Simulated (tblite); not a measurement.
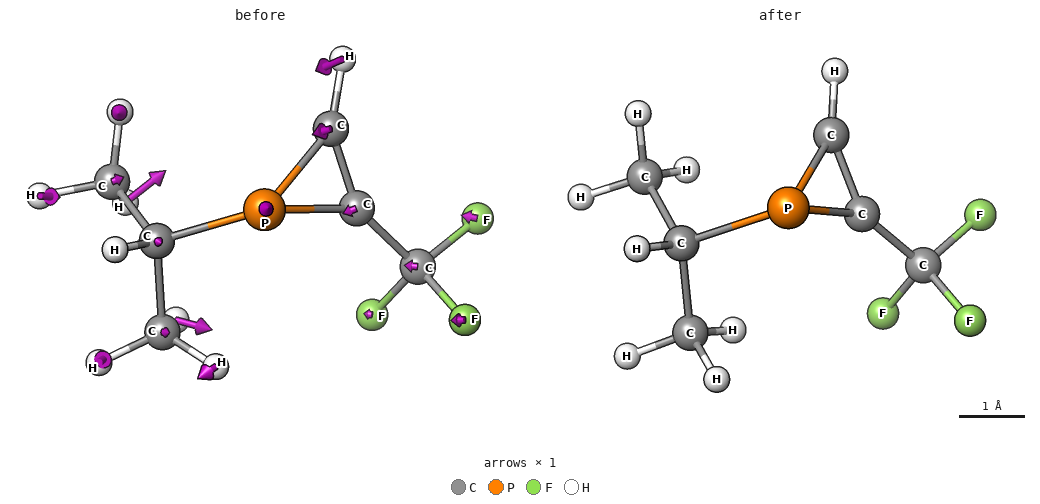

The structure of C6H8F3P before (left) and after (right) a relaxation, at one scale. The purple arrows give the displacements, at their true length.

Style: ball-and-stick. Shown face on.

All numbers below come from GFN2-xTB geometry optimisation, gas phase (tblite). 

Question: Summarise the run.

Answer: The largest move after the best rigid fit is that of an H atom, 0.84 Å. By element the largest moves are H 0.84 Å, C 0.37 Å, P 0.30 Å, F 0.27 Å. Some distances before and after: C–P 1.817 → 1.896 Å, C–C 1.471 → 1.524 Å, C–H 1.141 → 1.089 Å, C–C 1.512 → 1.472 Å. Among the angles between lasting bonds that change: C–P–C 123.9° → 101.7°, C–P–C 120.7° → 101.8°, C–C–C 149.7° → 141.9°. Among other motions, torsion angles change about C–C by about 25°, C–C by about 25°, C–C by about 20°. The energy falls by 27.4 kcal/mol in 68 geometry steps.
